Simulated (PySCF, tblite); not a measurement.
# C₈H₁₀: protonation, part 2 of 3

tblite 0.8.0 and PySCF 2.14.0. Atoms count from 0. The steps go on from the part before.

## 8. Vibrational analysis with GFN2-xTB

The job: settings as JSON, then the geometry in Å.

```
{"job": {"kind": "ir", "xc": "GFN2-xTB", "basis": "xTB"}, "charge": 1, "multiplicity": 1}
C      2.897947     0.159445     0.152340
C      1.427505     0.106729     0.093192
C      0.726666     0.664276    -1.068382
C     -0.735470     0.569558    -1.074807
C     -1.434599    -0.005809    -0.050047
C     -2.920013    -0.107618    -0.047214
C     -0.698935    -0.519863     1.042869
C      0.682399    -0.463953     1.110878
H      3.332537     0.673370    -0.700364
H      3.222296     0.649121     1.072001
H      3.305376    -0.852609     0.201715
H      1.125230     0.213611    -1.991050
H     -1.254671     0.977806    -1.930303
H     -3.224682    -1.149166     0.039779
H     -3.331277     0.423663     0.809597
H     -3.347958     0.307896    -0.954145
H     -1.246011    -0.976040     1.856877
H      1.188248    -0.874887     1.972437
H      1.019499     1.718057    -1.200974
```

Log:

```text
mode    cm-1     km/mol
  1      75.3      0.29
  2      81.6      2.25
  3     112.7      4.04
  4     220.7     33.15
  5     280.6      0.17
  6     282.6      1.12
  7     372.6      0.41
  8     422.6     22.32
  9     431.8      2.72
 10     464.1      1.46
 11     588.9      0.52
 12     727.0     25.35
 13     737.5      5.47
 14     801.7      3.24
 15     829.9      4.70
 16     858.3      0.08
 17     947.9     10.24
 18     958.2     13.28
 19     969.7     11.92
 20     999.2      3.81
 21    1012.8      7.31
 22    1023.7     15.65
 23    1037.1     10.41
 24    1081.0     46.33
 25    1161.6     26.42
 26    1199.1     14.49
 27    1209.2     62.73
 28    1256.8     28.27
 29    1259.7    113.43
 30    1343.4     15.23
 31    1363.1    179.47
 32    1372.2     13.91
 33    1397.3     61.22
 34    1413.3     15.68
 35    1440.9    124.59
 36    1450.3     15.57
 37    1455.9     17.63
 38    1473.1    225.82
 39    1505.8     51.12
 40    1589.8     34.73
 41    2847.5     24.28
 42    2901.4     27.46
 43    2982.5      3.85
 44    3010.6     17.25
 45    3025.1      0.90
 46    3038.4      0.38
 47    3065.4      2.09
 48    3074.1      3.99
 49    3080.8      1.00
 50    3084.7      0.76
 51    3096.1      0.49
ZPE 421.179  H(298)-E 446.483  G(298)-E 335.520 kJ/mol  S 372.17 J/(mol K)
```

The strongest bands and the atoms that carry them (share of the mass-weighted mode):

| cm⁻¹ | km/mol | atoms |
| --- | --- | --- |
| 1081 | 46.3 | H12 24 %, H11 15 %, H18 14 % |
| 1209 | 62.7 | C2 15 %, C4 14 %, H17 13 %, C3 11 % |
| 1260 | 113.4 | H11 37 %, H18 36 % |
| 1363 | 179.5 | H9 33 %, H10 33 %, C0 14 % |
| 1397 | 61.2 | H14 34 %, H13 33 %, C5 18 %, H15 12 % |
| 1441 | 124.6 | H8 18 %, C7 14 % |
| 1473 | 225.8 | C7 22 %, C1 11 % |
| 1506 | 51.1 | C6 31 %, C1 24 %, C4 17 %, C7 12 % |

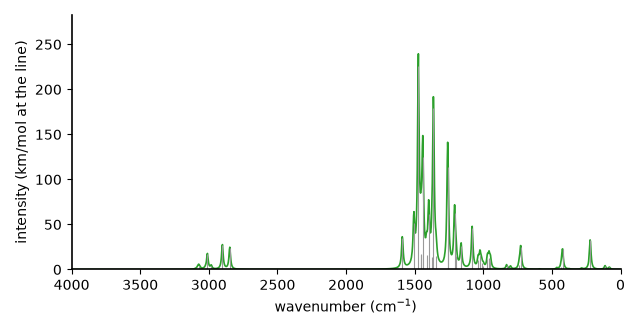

The infrared spectrum from these modes, unscaled. Lines are broadened to a width of 14 cm⁻¹ (Lorentzian).

## 9. Relaxing the molecule at PBE0-D3(BJ)/def2-SVP

This step treats C8H11+, `CC1=CC[C+](C)C=C1`.

Settings changed since step 8:

```diff
@@ -1,2 +1,2 @@
-{"job": {"kind": "ir", "xc": "GFN2-xTB", "basis": "xTB"}, "charge": 1, "multiplicity": 1}
+{"job": {"xc": "PBE0", "basis": "def2-SVP", "d3": "d3bj", "grid": 1, "kind": "geom"}, "charge": 1, "multiplicity": 1}
 C      2.897947     0.159445     0.152340
```

Log:

```text
step   0  E = -310.61314054  max force = 0.009583
step   1  E = -310.61497893  max force = 0.002521
step   2  E = -310.61500946  max force = 0.000218
step   3  E = -310.61501015  max force = 0.000050
optimisation converged
```

Run time: 57 s. Hardware: 1 thread of Intel Xeon at 2.70GHz, shared host; peak memory 0.72 GiB.

Along the way:

| step | energy from step 0 (eV) | largest force component (eV/Å) |
| --- | --- | --- |
| 0 | 0.0000 | 0.4928 |
| 1 | -0.0500 | 0.1296 |
| 2 | -0.0509 | 0.0112 |
| 3 | -0.0509 | 0.0026 |

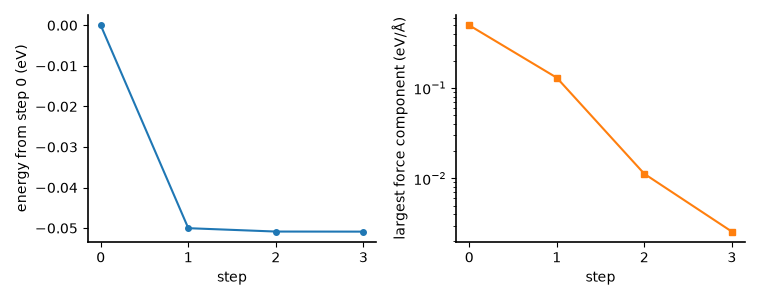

Energy and force, step by step.

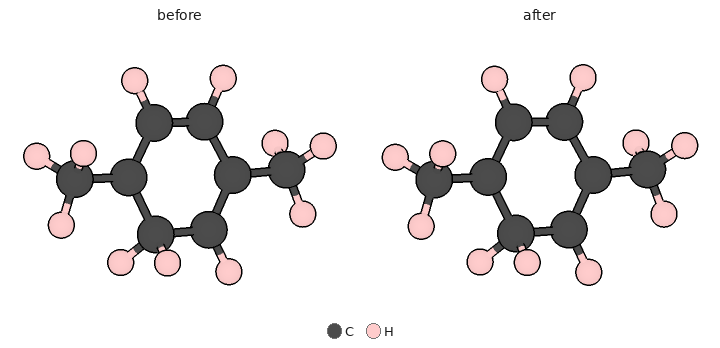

The geometry before (left) and after (right).

Distances of close pairs at the start and the end, largest changes first:

| bond | before (Å) | after (Å) | change (Å) |
| --- | --- | --- | --- |
| C6–H16 | 1.082 | 1.096 | +0.014 |
| C3–H12 | 1.081 | 1.094 | +0.013 |
| C7–H17 | 1.080 | 1.092 | +0.012 |
| C5–H13 | 1.089 | 1.101 | +0.012 |
| C5–H14 | 1.089 | 1.101 | +0.012 |
| C6–C7 | 1.384 | 1.396 | +0.012 |
| C5–H15 | 1.086 | 1.097 | +0.012 |
| C2–H18 | 1.102 | 1.113 | +0.012 |

The final coordinates are the input of the step that follows.

| at the end point | value |
| --- | --- |
| rotational constants (GHz, main isotopes) | 5.124, 1.399, 1.121 |

## 10. Harmonic vibrations (C₈H₁₁+, CC1=CC[C+](C)C=C1): PBE0-D3(BJ)/def2-SVP

The job: settings as JSON, then the geometry in Å.

```
{"job": {"xc": "PBE0", "basis": "def2-SVP", "d3": "d3bj", "grid": 2, "kind": "hessian"}, "charge": 1, "multiplicity": 1}
C      2.921741     0.175529     0.147510
C      1.442443     0.106492     0.103441
C      0.719211     0.652131    -1.053490
C     -0.743283     0.561487    -1.078089
C     -1.454348    -0.009982    -0.055357
C     -2.946256    -0.116055    -0.047548
C     -0.693483    -0.515622     1.037387
C      0.698967    -0.464366     1.124230
H      3.350789     0.704022    -0.713155
H      3.254046     0.670021     1.075146
H      3.342458    -0.844313     0.179440
H      1.138679     0.206572    -1.983122
H     -1.261355     0.972284    -1.950009
H     -3.262441    -1.167380     0.033286
H     -3.370759     0.420722     0.814853
H     -3.384473     0.304207    -0.961591
H     -1.239935    -0.977128     1.867498
H      1.197463    -0.879272     2.003304
H      1.025711     1.713370    -1.193712
```

Log:

```text
coarse grid: 15512 points
cycle   1  E = -310.5426465607  dE =  1.223e+00  |g| = 3.040e-01  |ddm| = 4.662e+00
cycle   2  E = -310.5429448412  dE = -2.983e-04  |g| = 3.145e-01  |ddm| = 7.986e-01
cycle   3  E = -310.5671634135  dE = -2.422e-02  |g| = 6.637e-02  |ddm| = 3.579e-01
cycle   4  E = -310.5679341390  dE = -7.707e-04  |g| = 3.918e-02  |ddm| = 1.063e-01
cycle   5  E = -310.5683591201  dE = -4.250e-04  |g| = 8.075e-03  |ddm| = 4.895e-02
cycle   6  E = -310.5683764356  dE = -1.732e-05  |g| = 1.744e-03  |ddm| = 9.942e-03
cycle   7  E = -310.5683771872  dE = -7.516e-07  |g| = 2.927e-04  |ddm| = 2.220e-03
final grid: 148760 points
cycle   8  E = -310.6150113918  dE = -3.482e-05  |g| = 6.932e-03  |ddm| = 4.507e-02
cycle   9  E = -310.6150121315  dE = -7.396e-07  |g| = 6.845e-03  |ddm| = 1.570e-02
cycle  10  E = -310.6150250402  dE = -1.291e-05  |g| = 4.533e-04  |ddm| = 8.135e-03
cycle  11  E = -310.6150250807  dE = -4.046e-08  |g| = 2.276e-04  |ddm| = 8.088e-04
cycle  12  E = -310.6150250949  dE = -1.424e-08  |g| = 6.873e-05  |ddm| = 3.287e-04
cycle  13  E = -310.6150250961  dE = -1.168e-09  |g| = 2.387e-05  |ddm| = 9.683e-05
cycle  14  E = -310.6150250962  dE = -1.454e-10  |g| = 4.455e-06  |ddm| = 2.862e-05
cycle  15  E = -310.6150250962  dE = -6.025e-12  |g| = 1.282e-06  |ddm| = 5.024e-06
converged SCF energy = -310.6150250962

mode    cm-1
  1     -77.6
  2     101.5
  3     120.6
  4     202.8
  5     286.7
  6     295.2
  7     382.6
  8     431.1
  9     446.6
 10     472.2
 11     630.6
 12     736.1
 13     741.6
 14     813.6
 15     875.3
 16     883.0
 17     961.4
 18     994.0
 19    1011.8
 20    1015.4
 21    1045.7
 22    1066.4
 23    1071.2
 24    1144.0
 25    1180.9
 26    1220.8
 27    1236.5
 28    1248.4
 29    1315.6
 30    1358.4
 31    1389.7
 32    1406.4
 33    1429.1
 34    1436.2
 35    1450.2
 36    1456.7
 37    1481.0
 38    1543.8
 39    1600.9
 40    1693.7
 41    3000.3
 42    3022.1
 43    3054.3
 44    3070.1
 45    3134.6
 46    3158.6
 47    3191.5
 48    3192.3
 49    3202.7
 50    3218.2
 51    3229.1
ZPE 435.016  H(298)-E 459.820  G(298)-E 349.600 kJ/mol  S 369.68 J/(mol K)
```

Run time: 17 min. Hardware: 1 thread of Intel Xeon at 2.70GHz, shared host; peak memory 2.5 GiB.

Zero-point energy 435.02 kJ/mol (xTB gave 421.18). The log holds an imaginary mode, so this geometry is no minimum and the value is not that of one.

## 11. Optimising the geometry at PBE0-D3(BJ)/def2-SVP

This step treats C₈H₁₁+, `CC1=CC[C+](C)C=C1`.

The job: settings as JSON, then the geometry in Å.

```
{"job": {"xc": "PBE0", "basis": "def2-SVP", "d3": "d3bj", "grid": 1, "kind": "geom"}, "charge": 1, "multiplicity": 1}
C      2.921351     0.182937     0.151265
C      1.442666     0.102074     0.100923
C      0.719116     0.651266    -1.054000
C     -0.743815     0.567498    -1.075120
C     -1.454479    -0.008021    -0.054393
C     -2.946565    -0.111394    -0.045045
C     -0.692942    -0.522307     1.033940
C      0.699757    -0.475534     1.118420
H      3.356700     0.611538    -0.767473
H      3.231651     0.806641     1.019527
H      3.355402    -0.825473     0.327688
H      1.129691     0.190282    -1.980786
H     -1.262227     0.982574    -1.944815
H     -3.264503    -1.162645     0.029918
H     -3.368883     0.420940     0.821197
H     -3.385337     0.315122    -0.955946
H     -1.239094    -0.987937     1.861953
H      1.198845    -0.898149     1.993541
H      1.036791     1.707062    -1.207925
```

Log:

```text
step   0  E = -310.61487458  max force = 0.005669
step   1  E = -310.61254030  max force = 0.026796
step   2  E = -310.61443030  max force = 0.011615
step   3  E = -310.61497681  max force = 0.002302
step   4  E = -310.61499553  max force = 0.000286
step   5  E = -310.61498505  max force = 0.000730
step   6  E = -310.61499178  max force = 0.000397
step   7  E = -310.61499439  max force = 0.000230
optimisation converged
```

Run time: 1.9 min. Hardware: 1 thread of Intel Xeon at 2.70GHz, shared host; peak memory 0.72 GiB.

The steps of the relaxation: (the energy doesn't fall at every step)

| step | energy from step 0 (eV) | largest force component (eV/Å) |
| --- | --- | --- |
| 0 | 0.0000 | 0.2915 |
| 1 | 0.0635 | 1.3779 |
| 2 | 0.0121 | 0.5973 |
| 3 | -0.0028 | 0.1184 |
| 4 | -0.0033 | 0.0147 |
| 5 | -0.0030 | 0.0375 |
| 6 | -0.0032 | 0.0204 |
| 7 | -0.0033 | 0.0118 |

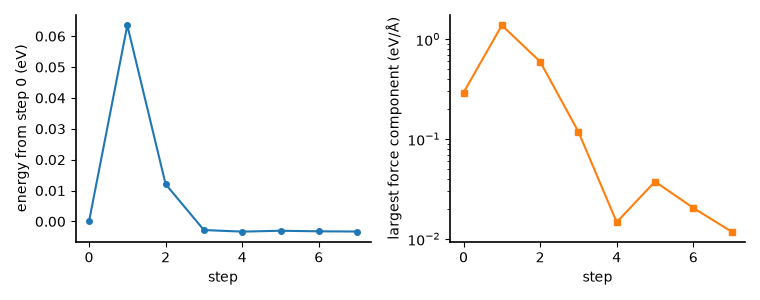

Energy and largest force along the relaxation.

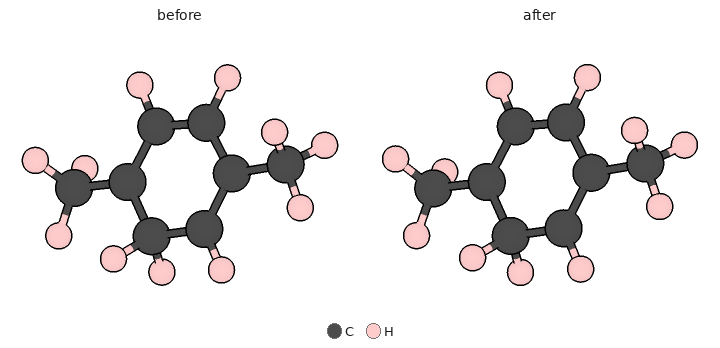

The geometry before (left) and after (right).

Close pairs (by a distance rule), those that changed most:

| bond | before (Å) | after (Å) | change (Å) |
| --- | --- | --- | --- |
| C0–H9 | 1.113 | 1.104 | -0.009 |
| C0–H10 | 1.112 | 1.103 | -0.009 |
| C0–H8 | 1.103 | 1.097 | -0.006 |
| C2–H11 | 1.114 | 1.113 | -0.000 |
| C1–C7 | 1.386 | 1.386 | -0.000 |
| C0–C1 | 1.482 | 1.482 | -0.000 |
| C1–C2 | 1.469 | 1.469 | +0.000 |
| C4–C6 | 1.424 | 1.424 | -0.000 |

The end geometry stands in the next job.

| at the end point | value |
| --- | --- |
| rotational constants (GHz, main isotopes) | 5.124, 1.399, 1.121 |

## 12. Harmonic vibrations (C₈H₁₁+, CC1=CC[C+](C)C=C1): PBE0-D3(BJ)/def2-SVP

The job: settings as JSON, then the geometry in Å.

```
{"job": {"xc": "PBE0", "basis": "def2-SVP", "d3": "d3bj", "grid": 2, "kind": "hessian"}, "charge": 1, "multiplicity": 1}
C      2.921591     0.195921     0.139709
C      1.443099     0.109234     0.096063
C      0.711369     0.669555    -1.048394
C     -0.750982     0.576010    -1.065166
C     -1.453965    -0.016541    -0.048919
C     -2.945412    -0.127809    -0.034281
C     -0.684774    -0.540765     1.029166
C      0.707944    -0.486003     1.108890
H      3.347802     0.674470    -0.750928
H      3.238631     0.762710     1.032180
H      3.358865    -0.810935     0.248685
H      1.123067     0.229350    -1.984386
H     -1.275565     0.999500    -1.927087
H     -3.257555    -1.181938     0.022626
H     -3.366328     0.386177     0.843614
H     -3.390754     0.313094    -0.935094
H     -1.224597    -1.020471     1.853331
H      1.213123    -0.916008     1.976834
H      1.018613     1.730945    -1.184048
```

Log:

```text
coarse grid: 15512 points
cycle   1  E = -310.5426687057  dE =  1.223e+00  |g| = 3.039e-01  |ddm| = 4.662e+00
cycle   2  E = -310.5429573212  dE = -2.886e-04  |g| = 3.145e-01  |ddm| = 7.985e-01
cycle   3  E = -310.5671733201  dE = -2.422e-02  |g| = 6.641e-02  |ddm| = 3.580e-01
cycle   4  E = -310.5679458441  dE = -7.725e-04  |g| = 3.919e-02  |ddm| = 1.064e-01
cycle   5  E = -310.5683709644  dE = -4.251e-04  |g| = 8.072e-03  |ddm| = 4.895e-02
cycle   6  E = -310.5683882650  dE = -1.730e-05  |g| = 1.744e-03  |ddm| = 9.940e-03
cycle   7  E = -310.5683890171  dE = -7.521e-07  |g| = 2.928e-04  |ddm| = 2.221e-03
final grid: 148760 points
cycle   8  E = -310.6150067896  dE = -3.525e-05  |g| = 6.919e-03  |ddm| = 4.571e-02
cycle   9  E = -310.6150075391  dE = -7.495e-07  |g| = 6.827e-03  |ddm| = 1.567e-02
cycle  10  E = -310.6150203782  dE = -1.284e-05  |g| = 4.536e-04  |ddm| = 8.109e-03
cycle  11  E = -310.6150204184  dE = -4.022e-08  |g| = 2.307e-04  |ddm| = 8.168e-04
cycle  12  E = -310.6150204332  dE = -1.473e-08  |g| = 6.971e-05  |ddm| = 3.342e-04
cycle  13  E = -310.6150204344  dE = -1.204e-09  |g| = 2.366e-05  |ddm| = 9.696e-05
cycle  14  E = -310.6150204345  dE = -1.428e-10  |g| = 4.561e-06  |ddm| = 2.888e-05
cycle  15  E = -310.6150204345  dE = -5.571e-12  |g| = 1.384e-06  |ddm| = 5.120e-06
converged SCF energy = -310.6150204345

mode    cm-1
  1     -66.6
  2     102.1
  3     121.2
  4     203.1
  5     286.8
  6     295.3
  7     382.7
  8     431.3
  9     446.5
 10     472.3
 11     630.6
 12     736.3
 13     741.8
 14     813.6
 15     875.4
 16     883.4
 17     961.6
 18     994.0
 19    1012.2
 20    1015.5
 21    1045.8
 22    1066.4
 23    1071.3
 24    1144.2
 25    1180.7
 26    1220.8
 27    1236.5
 28    1248.4
 29    1315.7
 30    1358.7
 31    1389.9
 32    1406.6
 33    1430.5
 34    1434.9
 35    1450.2
 36    1456.8
 37    1481.1
 38    1543.9
 39    1600.9
 40    1693.8
 41    3000.2
 42    3021.5
 43    3052.2
 44    3070.0
 45    3131.2
 46    3158.5
 47    3191.7
 48    3192.0
 49    3202.4
 50    3218.0
 51    3229.0
ZPE 434.940  H(298)-E 459.792  G(298)-E 349.482 kJ/mol  S 369.98 J/(mol K)
```

Wall time 17 min (1 thread of Intel Xeon at 2.70GHz, shared host); peak memory 2.5 GiB.

Zero-point energy 434.94 kJ/mol (xTB gave 421.18). The log holds an imaginary mode, so this geometry is no minimum and the value is not that of one.

## 13. Single point (C₈H₁₁+, CC1=CC[C+](C)C=C1): wB97X-D3(BJ)/def2-TZVP

Geometry: PBE0-D3(BJ)/def2-SVP.

Settings changed since step 12:

```diff
@@ -1,2 +1,2 @@
-{"job": {"xc": "PBE0", "basis": "def2-SVP", "d3": "d3bj", "grid": 2, "kind": "hessian"}, "charge": 1, "multiplicity": 1}
+{"job": {"kind": "sp", "xc": "wB97X", "basis": "def2-TZVP", "d3": "d3bj", "grid": 2}, "charge": 1, "multiplicity": 1}
 C      2.921591     0.195921     0.139709
```

Log:

```text
coarse grid: 15512 points
cycle   1  E = -311.4564294092  dE =  1.817e+00  |g| = 3.381e-01  |ddm| = 3.498e+00
cycle   2  E = -311.4874968464  dE = -3.107e-02  |g| = 1.940e-01  |ddm| = 9.335e-01
cycle   3  E = -311.4959779689  dE = -8.481e-03  |g| = 6.244e-02  |ddm| = 2.041e-01
cycle   4  E = -311.4969528645  dE = -9.749e-04  |g| = 1.821e-02  |ddm| = 1.393e-01
cycle   5  E = -311.4970377025  dE = -8.484e-05  |g| = 5.365e-03  |ddm| = 2.560e-02
cycle   6  E = -311.4970491903  dE = -1.149e-05  |g| = 1.761e-03  |ddm| = 1.011e-02
cycle   7  E = -311.4970510243  dE = -1.834e-06  |g| = 6.270e-04  |ddm| = 3.915e-03
final grid: 148760 points
cycle   8  E = -311.4702113889  dE = -6.605e-05  |g| = 2.813e-03  |ddm| = 8.634e-02
cycle   9  E = -311.4702130039  dE = -1.615e-06  |g| = 1.433e-03  |ddm| = 8.453e-03
cycle  10  E = -311.4702134681  dE = -4.642e-07  |g| = 3.162e-04  |ddm| = 1.645e-03
cycle  11  E = -311.4702135017  dE = -3.352e-08  |g| = 1.432e-04  |ddm| = 7.404e-04
cycle  12  E = -311.4702135075  dE = -5.854e-09  |g| = 3.442e-05  |ddm| = 1.425e-04
converged SCF energy = -311.4702135075
```

It took 42 s on 1 thread of Intel Xeon at 2.70GHz, shared host; peak memory 1.5 GiB.

## 14. Single point (C8H10): wB97X-D3(BJ)/def2-TZVP in dichloromethane

Geometry: PBE0-D3(BJ)/def2-SVP.

The job: settings as JSON, then the geometry in Å.

```
{"job": {"kind": "sp", "xc": "wB97X", "basis": "def2-TZVP", "d3": "d3bj", "grid": 2, "solvent": "dichloromethane"}, "charge": 0, "multiplicity": 1}
C      2.918519     0.107305     0.082174
C      1.418981     0.049911     0.030002
C      0.706041     0.525304    -1.073837
C     -0.686429     0.470721    -1.113273
C     -1.420662    -0.059966    -0.049190
C     -2.921580    -0.091133    -0.074241
C     -0.705882    -0.540478     1.055523
C      0.683273    -0.486106     1.094771
H      3.339272     0.501908    -0.853394
H      3.265123     0.753935     0.904553
H      3.352526    -0.890727     0.252609
H      1.251683     0.944173    -1.924233
H     -1.213655     0.847625    -1.994478
H     -3.315680    -0.975653     0.447818
H     -3.345038     0.796708     0.425129
H     -3.307956    -0.102189    -1.103724
H     -1.251263    -0.968943     1.901567
H      1.211375    -0.872725     1.971508
```

Log:

```text
final grid: 143384 points
cycle   1  E = -311.1565299076  dE = -3.271e-04  |g| = 1.317e-02  |ddm| = 1.635e-01
cycle   2  E = -311.1565705737  dE = -4.067e-05  |g| = 8.479e-03  |ddm| = 4.569e-02
cycle   3  E = -311.1565888917  dE = -1.832e-05  |g| = 1.191e-03  |ddm| = 8.888e-03
cycle   4  E = -311.1565899497  dE = -1.058e-06  |g| = 5.365e-04  |ddm| = 7.530e-03
cycle   5  E = -311.1565900345  dE = -8.473e-08  |g| = 6.251e-05  |ddm| = 1.140e-03
cycle   6  E = -311.1565900363  dE = -1.801e-09  |g| = 3.077e-05  |ddm| = 3.211e-04
converged SCF energy = -311.1565900363
```

Wall time 34 s (1 thread of Intel Xeon at 2.70GHz, shared host); peak memory 1.6 GiB.

## 15. Single point (C8H11+, CC1=CC[C+](C)C=C1): wB97X-D3(BJ)/def2-TZVP in dichloromethane

Geometry: PBE0-D3(BJ)/def2-SVP.

The job: settings as JSON, then the geometry in Å.

```
{"job": {"kind": "sp", "xc": "wB97X", "basis": "def2-TZVP", "d3": "d3bj", "grid": 2, "solvent": "dichloromethane"}, "charge": 1, "multiplicity": 1}
C      2.921591     0.195921     0.139709
C      1.443099     0.109234     0.096063
C      0.711369     0.669555    -1.048394
C     -0.750982     0.576010    -1.065166
C     -1.453965    -0.016541    -0.048919
C     -2.945412    -0.127809    -0.034281
C     -0.684774    -0.540765     1.029166
C      0.707944    -0.486003     1.108890
H      3.347802     0.674470    -0.750928
H      3.238631     0.762710     1.032180
H      3.358865    -0.810935     0.248685
H      1.123067     0.229350    -1.984386
H     -1.275565     0.999500    -1.927087
H     -3.257555    -1.181938     0.022626
H     -3.366328     0.386177     0.843614
H     -3.390754     0.313094    -0.935094
H     -1.224597    -1.020471     1.853331
H      1.213123    -0.916008     1.976834
H      1.018613     1.730945    -1.184048
```

Log:

```text
final grid: 148760 points
cycle   1  E = -311.5439753576  dE = -5.500e-04  |g| = 1.163e-02  |ddm| = 2.875e-01
cycle   2  E = -311.5440189963  dE = -4.364e-05  |g| = 7.813e-03  |ddm| = 6.827e-02
cycle   3  E = -311.5440359176  dE = -1.692e-05  |g| = 2.494e-03  |ddm| = 1.211e-02
cycle   4  E = -311.5440387067  dE = -2.789e-06  |g| = 5.742e-04  |ddm| = 1.116e-02
cycle   5  E = -311.5440388736  dE = -1.669e-07  |g| = 2.385e-04  |ddm| = 1.704e-03
cycle   6  E = -311.5440388948  dE = -2.117e-08  |g| = 5.840e-05  |ddm| = 5.159e-04
cycle   7  E = -311.5440388975  dE = -2.716e-09  |g| = 2.195e-05  |ddm| = 3.763e-04
converged SCF energy = -311.5440388975
```

It took 40 s on 1 thread of Intel Xeon at 2.70GHz, shared host; peak memory 1.7 GiB.

[end of part 2 of 3]
